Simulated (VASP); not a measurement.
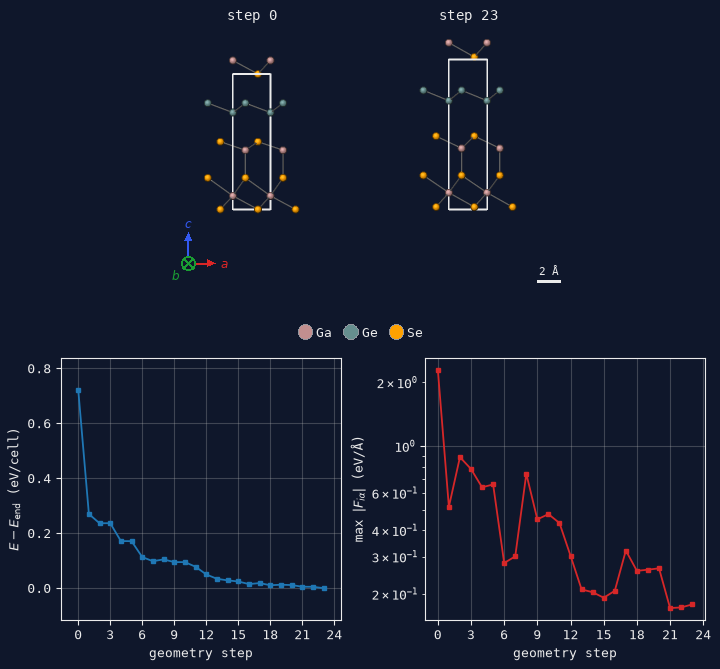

First and last geometry of a relaxation of a crystal of Ga₂Ge₂Se₃ (a generated structure, set up in P3m1), with the history of the run. The picture is a ball-and-stick view of the cell of the calculation, seen along the b axis.

The run lets cell and atoms move.

The calculation used VASP 6.6.1, Kohn-Sham DFT of a periodic cell, PBE, VASP PAW PBE potentials, recommended.

The input:
```
SYSTEM = Ga2Ge2Se3
PREC = Normal
ENCUT = 520
EDIFF = 1E-4
ISMEAR = 0
SIGMA = 0.15
LREAL = .False.
LASPH = .True.
NELM = 60
ALGO = Fast
ISIF = 3
LWAVE = .False.
LCHARG = .False.
GGA = PE
IBRION = 2
NSW = 24
EDIFFG = -0.08
```

Launched with:
```bash
cat potpaw_PBE.64/Ga_d/POTCAR potpaw_PBE.64/Ge_d/POTCAR potpaw_PBE.64/Se/POTCAR > POTCAR
mpirun -np 1 vasp_std > vasp.out
```

Read the history and describe the run.

Answer. The relaxation stopped without meeting its thresholds, so the last structure isn't shown to be converged. The atom that moves furthest relative to the cell is a Ga atom (0.39 Å along −c). By element the largest moves are Ga 0.39 Å, Se 0.22 Å, Ge 0.13 Å. The volume changes by +14.2 %, with a = b 3.850 → 3.909 Å (+1.5 %), c 12.000 → 13.289 Å (+10.7 %). Near-neighbour distances that change, for instance: Ga–Se 2.348 → 2.503 Å, Ga–Se 2.526 → 2.588 Å, Ge–Ge 2.376 → 2.438 Å, Ga–Se 2.448 → 2.399 Å. Bond angles that change, for instance: Ga–Se–Ga 110.1° → 102.7°, Se–Ga–Se 110.1° → 102.7°, Se–Ga–Se 108.8° → 115.6°. The space group stays P3m1 (No. 156). The energy falls by 0.723 eV per cell of the calculation in 23 geometry steps. Largest force component: 2.3 eV/Å at the start, 0.18 eV/Å at the end. Pressure: 6.62 GPa at the start and −0.01 GPa at the end. The volume changes by over a tenth within one run on a fixed set of plane waves, so the end point should be relaxed again from the new cell.

Limits of the set-up: layers or molecules are held without a dispersion correction, so their spacing is unreliable.

Cost: the PBE cell relaxation behind this (7 atoms in its input) lasted 7.9 min of wall time on one MPI rank of Intel Xeon Platinum 8375C (Ice Lake). The host was shared with other jobs, which can slow a run.
